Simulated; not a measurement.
# C3H4ClFO: shift of H9 from C5 to O6, part 3 of 4

Wanted: the energy profile along the shift of H9 from C5 to O6, from relaxed end points and a band of images. SMILES of the start: FC1(Cl)CCO1.

UKS r2SCAN-D4/STO-3G. Earlier steps stand in the parts before.

## 5. What the band shows

Images 0 and 6 are the ends. Energies count from image 0; the path length is the program's own measure over all atoms.

| image | path (Å) | energy (eV) | H9–C5 (Å) | H9–O6 (Å) | band force (eV/Å) |
| --- | --- | --- | --- | --- | --- |
| 0 | 0.000 | 0.0000 | 1.11 | 2.17 | - |
| 1 | 0.580 | 0.0353 | 1.11 | 2.16 | 0.002 |
| 2 | 1.161 | 0.4478 | 1.10 | 1.97 | 0.012 |
| 3 | 1.741 | 2.9804 | 1.20 | 1.47 | 0.023 |
| 4* | 2.321 | 4.5423 | 1.69 | 1.06 | 0.033 |
| 5 | 2.757 | 4.3119 | 2.12 | 1.03 | 0.007 |
| 6 | 3.193 | 4.2844 | 2.24 | 1.03 | - |

The star marks the climbing image.

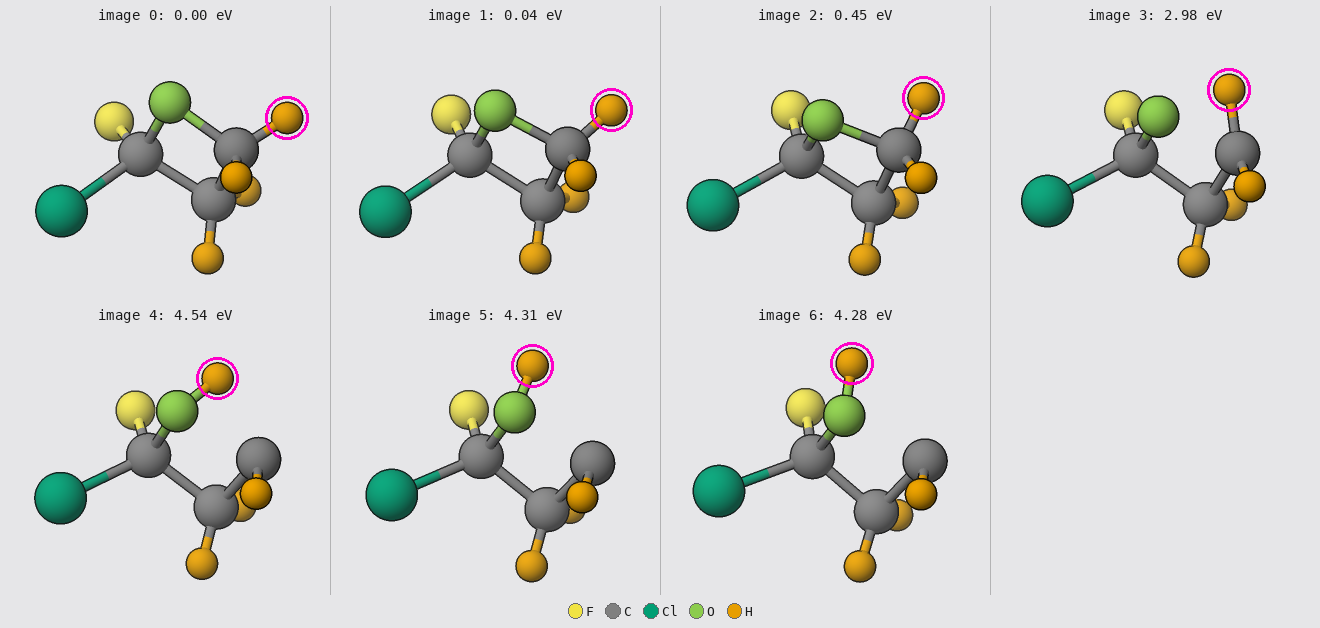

The images of the last band, seen from a chosen angle. Ringed: H9. Sticks join atoms closer than a bonding distance in each image.

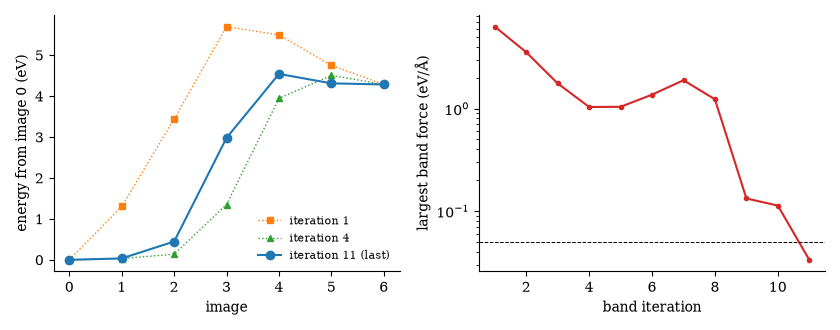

Left: energy of each image for early iterations and the last one (lines only join the points; early values far above the last band run off the scale). Right: the largest band force by iteration, with the threshold dashed.

The top of the band by iteration:

```csv
iteration,highest image above image 0 (eV),largest band force (eV/Å)
1,5.6969,6.306
2,4.6309,3.546
3,4.5358,1.757
4,4.5061,1.036
5,4.5573,1.040
6,4.3720,1.368
7,4.5563,1.891
8,4.5572,1.230
9,4.5420,0.132
10,4.5425,0.113
11,4.5423,0.033
```

Positions of all images (Å):

```xyz
10
image=0 dE=0.0000
F    -0.694   -1.755    1.242
C     0.103   -0.814    0.661
Cl    1.915   -1.494    0.736
C    -0.227   -0.234   -0.769
C    -0.104    1.152   -0.066
O    -0.003    0.505    1.295
H     0.513   -0.460   -1.551
H    -1.248   -0.481   -1.102
H    -0.990    1.816   -0.125
H     0.818    1.715   -0.318
10
image=1 dE=0.0353
F    -0.785   -1.588    1.286
C     0.143   -0.801    0.660
Cl    1.817   -1.743    0.750
C    -0.185   -0.228   -0.774
C    -0.132    1.162   -0.069
O     0.249    0.542    1.252
H     0.614   -0.405   -1.508
H    -1.165   -0.533   -1.175
H    -1.111    1.676    0.022
H     0.638    1.867   -0.442
10
image=2 dE=0.4478
F    -0.884   -1.411    1.261
C     0.154   -0.767    0.634
Cl    1.755   -1.767    0.867
C    -0.182   -0.235   -0.814
C    -0.151    1.156   -0.098
O     0.460    0.567    1.154
H     0.654   -0.393   -1.516
H    -1.123   -0.595   -1.261
H    -1.095    1.480    0.372
H     0.494    1.914   -0.596
10
image=3 dE=2.9804
F    -0.914   -1.376    1.227
C     0.110   -0.707    0.608
Cl    1.762   -1.597    0.905
C    -0.192   -0.230   -0.859
C    -0.232    1.216   -0.239
O     0.358    0.637    1.151
H     0.651   -0.451   -1.543
H    -1.120   -0.645   -1.286
H    -0.916    1.259    0.749
H     0.576    1.843   -0.710
10
image=4 dE=4.5423
F    -0.920   -1.355    1.212
C     0.078   -0.682    0.574
Cl    1.748   -1.498    0.925
C    -0.168   -0.224   -0.901
C    -0.287    1.306   -0.447
O     0.197    0.748    1.136
H     0.669   -0.503   -1.562
H    -1.102   -0.667   -1.292
H    -0.819    1.053    1.137
H     0.687    1.772   -0.781
10
image=5 dE=4.3119
F    -0.941   -1.292    1.189
C     0.068   -0.649    0.533
Cl    1.739   -1.434    0.969
C    -0.158   -0.233   -0.948
C    -0.291    1.330   -0.545
O     0.124    0.816    1.040
H     0.678   -0.538   -1.599
H    -1.094   -0.692   -1.318
H    -0.796    0.937    1.479
H     0.755    1.704   -0.795
10
image=6 dE=4.2844
F    -1.019   -1.198    1.153
C     0.053   -0.641    0.518
Cl    1.643   -1.539    1.035
C    -0.127   -0.244   -0.972
C    -0.401    1.304   -0.550
O     0.179    0.815    0.998
H     0.770   -0.479   -1.570
H    -0.998   -0.770   -1.401
H    -0.613    0.926    1.645
H     0.595    1.775   -0.853
```

## 6. Frequencies at the highest image

The geometry is the highest inner image of the first converged band.

File input.yaml:

```yaml
crystal:
  periodic: [false, false, false]
  atoms:
    - { symbol: F, position_ang: [-0.920437, -1.354868, 1.212449] }
    - { symbol: C, position_ang: [0.078012, -0.681836, 0.57423] }
    - { symbol: Cl, position_ang: [1.74768, -1.498472, 0.925453] }
    - { symbol: C, position_ang: [-0.167807, -0.224236, -0.900738] }
    - { symbol: C, position_ang: [-0.287084, 1.306026, -0.446838] }
    - { symbol: O, position_ang: [0.197263, 0.747647, 1.136472] }
    - { symbol: H, position_ang: [0.669386, -0.503385, -1.562293] }
    - { symbol: H, position_ang: [-1.102096, -0.666529, -1.291716] }
    - { symbol: H, position_ang: [-0.819252, 1.052881, 1.136871] }
    - { symbol: H, position_ang: [0.687335, 1.771674, -0.780791] }
magnetization:
  spin_polarized: true
basis:
  gaussian: { orbitals: STO-3G }
hamiltonian:
  xc: r2scan
  dispersion: d4
phonons: {}
```

Started as:

```sh
$ dft run input.yaml --threads 1 --pin off --max-ram 2048MiB --backend cpu --events-out ev --progress --plain --runs-dir out
```

The program printed, cut to the lines that bear on the results:

```text
Warning: RAYON_NUM_THREADS=1 ignored (pool sized by the plan → 1); use --threads N
[...]
Functional definition: r2SCAN
[...]
567 factors; integrals over basis functions are off by at most 1.3e-5 eV
[...]
mean field -20212.65316277 eV, -742.8013031033 hartree, gradient 6.6e-5 eV, S^2 0.000000; 1 other end points of the search recorded, 0 dependent functions left out
[...]
reference -20212.65316817 eV, -742.8013033018 hartree; 28, 28 occupied and 10, 10 virtual orbitals, 567 factors
[...]
WARN: phonons: modes at or below zero, which the zero-point energy, F, S and C_V leave out: 1, the lowest at -1079.28 cm⁻¹. A minimum has none, and a first-order saddle one
[...]
Atom 7 at    -1.102096    -0.666529    -1.291716 Å, force     0.001352     0.003748     0.000086 eV/Å
Atom 8 at    -0.819252     1.052881     1.136871 Å, force     0.017409    -0.005252    -0.007147 eV/Å
Atom 9 at     0.687335     1.771674    -0.780791 Å, force     0.000899     0.000855    -0.003875 eV/Å
Dipole moment:    -0.335863    -0.119277     0.065946 e Å
Vibrations: -1079.28 92.47 264.10 297.74 362.39 432.99 521.67 647.08 791.61 878.41 975.36 987.09 1064.46 1162.81 1207.76 1296.53 1323.40 1371.57 1478.72 1640.97 3165.52 3223.47 3325.56 3446.20 cm⁻¹, zero-point energy 1.857152 eV
```

Wall time 1.9 min (1 thread of an x86-64 CPU, shared host); peak memory 0.21 GiB.

Of 24 modes, 1 is imaginary by more than 30 cm⁻¹ (1079i cm⁻¹).

## 7. The band again, with other settings

crystal.atoms is end A as relaxed above, and neb.final_atoms is end B, turned to lie on A. With 2 inner images the band has 4 in all. The start path is listed, through a guess of the saddle.

File input.yaml:

```yaml
crystal:
  periodic: [false, false, false]
  atoms:
    - { symbol: F, position_ang: [-0.693695, -1.754956, 1.241739] }
    - { symbol: C, position_ang: [0.10315, -0.813866, 0.660768] }
    - { symbol: Cl, position_ang: [1.915055, -1.49387, 0.736233] }
    - { symbol: C, position_ang: [-0.227016, -0.234086, -0.769459] }
    - { symbol: C, position_ang: [-0.104404, 1.151506, -0.065794] }
    - { symbol: O, position_ang: [-0.00292, 0.505, 1.294615] }
    - { symbol: H, position_ang: [0.513285, -0.460235, -1.5506] }
    - { symbol: H, position_ang: [-1.247845, -0.481471, -1.101648] }
    - { symbol: H, position_ang: [-0.990175, 1.815732, -0.125057] }
    - { symbol: H, position_ang: [0.817564, 1.715148, -0.317698] }
magnetization:
  spin_polarized: true
basis:
  gaussian: { orbitals: STO-3G }
hamiltonian:
  xc: r2scan
  dispersion: d4
neb:
  order_check: false
  images: 2
  f_tol: 0.05
  max_iterations: 60
  climbing: true
  final_atoms:
    - { symbol: F, position_ang: [-1.01930747, -1.19846203, 1.15301028] }
    - { symbol: C, position_ang: [0.05272639, -0.64097024, 0.51803513] }
    - { symbol: Cl, position_ang: [1.64345705, -1.53881426, 1.03539879] }
    - { symbol: C, position_ang: [-0.12676106, -0.24407686, -0.97200056] }
    - { symbol: C, position_ang: [-0.4008324, 1.30427359, -0.55044107] }
    - { symbol: O, position_ang: [0.17917005, 0.81546541, 0.99830129] }
    - { symbol: H, position_ang: [0.77048447, -0.47921905, -1.56963975] }
    - { symbol: H, position_ang: [-0.99847078, -0.7703156, -1.40070224] }
    - { symbol: H, position_ang: [-0.61288309, 0.92644737, 1.64457143] }
    - { symbol: H, position_ang: [0.59541584, 1.77457368, -0.85343432] }
  initial_path:
    images:
      - { positions_ang: [[-0.693695, -1.754956, 1.241739], [0.10315, -0.813866, 0.660768], [1.915055, -1.49387, 0.736233], [-0.227016, -0.234086, -0.769459], [-0.104404, 1.151506, -0.065794], [-0.00292, 0.505, 1.294615], [0.513285, -0.460235, -1.5506], [-1.247845, -0.481471, -1.101648], [-0.990175, 1.815732, -0.125057], [0.817564, 1.715148, -0.317698]] }
      - { positions_ang: [[-0.82357014, -1.47391413, 1.2420672], [0.11949669, -0.77002029, 0.62203833], [1.6748063, -1.63511187, 0.83934044], [-0.11496184, -0.27230203, -0.82103796], [-0.2509801, 1.09334099, -0.18647403], [0.20824734, 0.61025352, 1.09379057], [0.67056456, -0.40301762, -1.52974755], [-1.06948307, -0.64253785, -1.24734859], [-0.74848887, 1.61219348, 0.5602366], [0.41736813, 1.8300178, -0.56976599]] }
      - { positions_ang: [[-0.93210763, -1.28841614, 1.21249096], [0.10268882, -0.71238837, 0.57446071], [1.58427365, -1.65009328, 0.93906237], [-0.08154353, -0.27563232, -0.88855181], [-0.34978957, 1.14426352, -0.34802305], [0.26894402, 0.71374199, 0.99501933], [0.75629772, -0.40934564, -1.53609414], [-0.98635833, -0.73881938, -1.34703333], [-0.6227249, 1.31576527, 1.15011274], [0.34331874, 1.84982636, -0.74834477]] }
      - { positions_ang: [[-1.01930747, -1.19846203, 1.15301028], [0.05272639, -0.64097024, 0.51803513], [1.64345705, -1.53881426, 1.03539879], [-0.12676106, -0.24407686, -0.97200056], [-0.4008324, 1.30427359, -0.55044107], [0.17917005, 0.81546541, 0.99830129], [0.77048447, -0.47921905, -1.56963975], [-0.99847078, -0.7703156, -1.40070224], [-0.61288309, 0.92644737, 1.64457143], [0.59541584, 1.77457368, -0.85343432]] }
```

Started as:

```sh
$ dft run input.yaml --threads 1 --pin off --max-ram 2048MiB --backend cpu --events-out ev --progress --plain --runs-dir out
```

The program printed, cut to the lines that bear on the results:

```text
Warning: RAYON_NUM_THREADS=1 ignored (pool sized by the plan → 1); use --threads N
[...]
[... 1 set-up line as earlier in the session ...]
[...]
570 factors; integrals over basis functions are off by at most 1.3e-5 eV
[...]
mean field -20217.19719748 eV, -742.9682932988 hartree, gradient 1.1e-5 eV, S^2 0.000000; 0 other end points of the search recorded, 0 dependent functions left out
[...]
reference -20217.19720271 eV, -742.9682934910 hartree; 28, 28 occupied and 10, 10 virtual orbitals, 570 factors
[...]
reference -20217.07412927 eV, -742.9637706256 hartree; 28, 28 occupied and 10, 10 virtual orbitals, 570 factors
[...]
574 factors; integrals over basis functions are off by at most 1.7e-5 eV
mean field -20213.74333624 eV, -742.8413662396 hartree, gradient 2.3e-5 eV, S^2 0.000000; 0 other end points of the search recorded, 0 dependent functions left out
[...]
reference -20213.74334161 eV, -742.8413664368 hartree; 28, 28 occupied and 10, 10 virtual orbitals, 574 factors
```

## 8. The output, continued: band between the two ends

The log, continued, cut to the lines that bear on the results:

```text
NEB iter   7: max|band force component| = 3.802e0 eV/Å  barrier→ = 3.4540 eV  barrier← = -0.8304 eV  CI = image 2  Δτ_max = 0.0480 Å  (55 SCF iters)
[...]
NEB iter   9: max|band force component| = 2.919e0 eV/Å  barrier→ = 3.9511 eV  barrier← = -0.3333 eV  CI = image 2  Δτ_max = 0.1573 Å  (61 SCF iters)
[...]
Atom 6 at     0.688774    -0.488865    -1.550134 Å, force    -0.005811     0.001521    -0.004727 eV/Å
Atom 7 at    -1.083334    -0.690956    -1.304965 Å, force    -0.006308    -0.003348     0.004790 eV/Å
Atom 8 at    -0.789231     1.055835     1.159260 Å, force     0.007113    -0.004122    -0.016551 eV/Å
Atom 9 at     0.634523     1.792652    -0.805291 Å, force    -0.011490    -0.006600     0.002294 eV/Å
Dipole moment:    -0.320645    -0.102729     0.064165 e Å
this run last wrote the band of iteration 16 to <dir>
```

Wall time 1.9 min (1 thread of an x86-64 CPU, shared host); peak memory 0.21 GiB.

## 9. Images and barrier

The 2 inner images lie between the fixed ends 0 and 3. Energy is taken from image 0, and the path length is the program's own coordinate along the band.

| image | path (Å) | energy (eV) | H9–C5 (Å) | H9–O6 (Å) | band force (eV/Å) |
| --- | --- | --- | --- | --- | --- |
| 0 | 0.000 | 0.0000 | 1.11 | 2.17 | - |
| 1 | 1.153 | 0.4399 | 1.11 | 1.97 | 0.037 |
| 2* | 2.307 | 4.5430 | 1.69 | 1.06 | 0.030 |
| 3 | 2.953 | 4.2844 | 2.24 | 1.03 | - |

The star marks the climbing image.

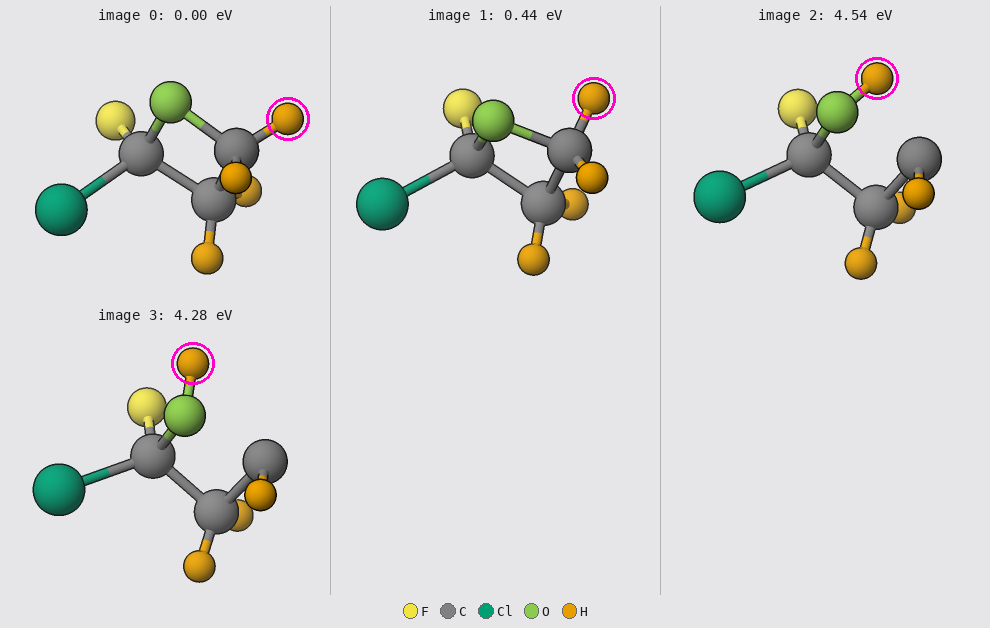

The images of the last band, seen from a chosen angle. Ringed: H9. Sticks join atoms closer than a bonding distance in each image.

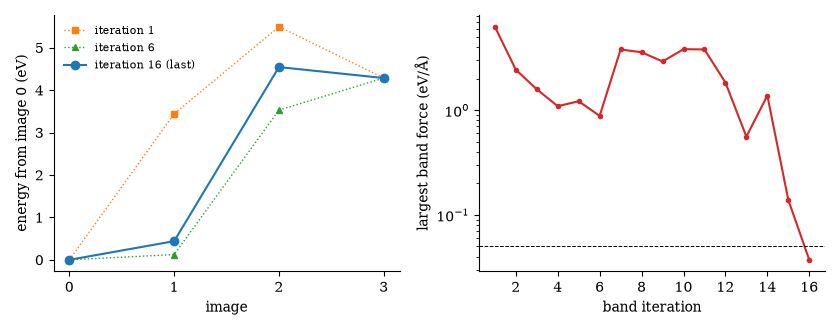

Left: energy of each image for early iterations and the last one (lines only join the points; early values far above the last band run off the scale). Right: the largest band force by iteration, with the threshold dashed.

## 10. A trajectory let go at the top

It starts at the highest inner image of the first converged band: 200 steps of 0.5 fs at constant energy, with velocities drawn for 300 K.

File input.yaml:

```yaml
crystal:
  periodic: [false, false, false]
  atoms:
    - { symbol: F, position_ang: [-0.920437, -1.354868, 1.212449] }
    - { symbol: C, position_ang: [0.078012, -0.681836, 0.57423] }
    - { symbol: Cl, position_ang: [1.74768, -1.498472, 0.925453] }
    - { symbol: C, position_ang: [-0.167807, -0.224236, -0.900738] }
    - { symbol: C, position_ang: [-0.287084, 1.306026, -0.446838] }
    - { symbol: O, position_ang: [0.197263, 0.747647, 1.136472] }
    - { symbol: H, position_ang: [0.669386, -0.503385, -1.562293] }
    - { symbol: H, position_ang: [-1.102096, -0.666529, -1.291716] }
    - { symbol: H, position_ang: [-0.819252, 1.052881, 1.136871] }
    - { symbol: H, position_ang: [0.687335, 1.771674, -0.780791] }
magnetization:
  spin_polarized: true
basis:
  gaussian: { orbitals: STO-3G }
hamiltonian:
  xc: r2scan
  dispersion: d4
md:
  timestep: 0.5
  n_steps: 200
  ensemble: nve
  temperature: 300.0
  initial_velocities: maxwell_boltzmann
  seed: 7577
```

Started as:

```sh
$ dft run input.yaml --threads 1 --pin off --max-ram 2048MiB --backend cpu --events-out ev --progress --plain --runs-dir out
```

The program printed, cut to the lines that bear on the results:

```text
Warning: RAYON_NUM_THREADS=1 ignored (pool sized by the plan → 1); use --threads N
[...]
[... 1 set-up line as earlier in the session ...]
[...]
567 factors; integrals over basis functions are off by at most 1.3e-5 eV
[...]
mean field -20212.65316277 eV, -742.8013031033 hartree, gradient 6.6e-5 eV, S^2 0.000000; 1 other end points of the search recorded, 0 dependent functions left out
[...]
reference -20212.65316817 eV, -742.8013033018 hartree; 28, 28 occupied and 10, 10 virtual orbitals, 567 factors
[...]
md step    45: t =    22.50 fs  T =  1950.0 K  F+E_penalty+E_count = -20214.41399519 eV  E_kin = 2.016471 eV  conserved = -20212.39752450 eV  (32 SCF iters, 3 dispersion substeps)
[...]
md step    58: t =    29.00 fs  T =  2444.8 K  F+E_penalty+E_count = -20214.93036459 eV  E_kin = 2.528078 eV  conserved = -20212.40228619 eV  (30 SCF iters, 3 dispersion substeps)
md step    59: t =    29.50 fs  T =  2090.9 K  F+E_penalty+E_count = -20214.56025814 eV  E_kin = 2.162189 eV  conserved = -20212.39806944 eV  (32 SCF iters, 3 dispersion substeps)
```

## 11. The log goes on: dynamics from the highest image of the converged band

The log, continued, cut to the lines that bear on the results:

```text
md step    60: t =    30.00 fs  T =  1770.6 K  F+E_penalty+E_count = -20214.22631976 eV  E_kin = 1.830931 eV  conserved = -20212.39538919 eV  (31 SCF iters, 3 dispersion substeps)
[...]
md step    79: t =    39.50 fs  T =  1434.8 K  F+E_penalty+E_count = -20213.85162442 eV  E_kin = 1.483705 eV  conserved = -20212.36791906 eV  (31 SCF iters, 3 dispersion substeps)
[...]
md step   136: t =    68.00 fs  T =  1837.0 K  F+E_penalty+E_count = -20214.29656658 eV  E_kin = 1.899654 eV  conserved = -20212.39691216 eV  (32 SCF iters, 3 dispersion substeps)
md step   137: t =    68.50 fs  T =  1681.1 K  F+E_penalty+E_count = -20214.13441804 eV  E_kin = 1.738343 eV  conserved = -20212.39607552 eV  (32 SCF iters, 3 dispersion substeps)
md step   138: t =    69.00 fs  T =  1597.7 K  F+E_penalty+E_count = -20214.04780675 eV  E_kin = 1.652102 eV  conserved = -20212.39570499 eV  (32 SCF iters, 3 dispersion substeps)
```

## 12. More of the same log: dynamics from the highest image of the converged band

Output, continued, cut to the lines that bear on the results:

```text
md step   139: t =    69.50 fs  T =  1592.1 K  F+E_penalty+E_count = -20214.04209090 eV  E_kin = 1.646403 eV  conserved = -20212.39568795 eV  (31 SCF iters, 3 dispersion substeps)
[...]
md step   154: t =    77.00 fs  T =  2719.5 K  F+E_penalty+E_count = -20215.23136204 eV  E_kin = 2.812152 eV  conserved = -20212.41920992 eV  (30 SCF iters, 3 dispersion substeps)
[...]
Atom 6 at     0.532504    -0.682184    -1.624239 Å, force     0.035229     0.115597     1.048528 eV/Å
Atom 7 at    -1.177623    -0.396081    -1.305013 Å, force    -0.192161     0.144107     0.461177 eV/Å
Atom 8 at    -0.889680     1.578901    -0.385268 Å, force     0.971462     2.871396    -1.619912 eV/Å
Atom 9 at     1.019567     1.092625    -0.811735 Å, force     5.194360     3.061223    -1.564830 eV/Å
Dipole moment:    -0.517093     0.239569    -0.463749 e Å
```

It took 11 min on 1 thread of an x86-64 CPU, shared host; peak memory 0.21 GiB.

(Part 3 of 4 ends here.)
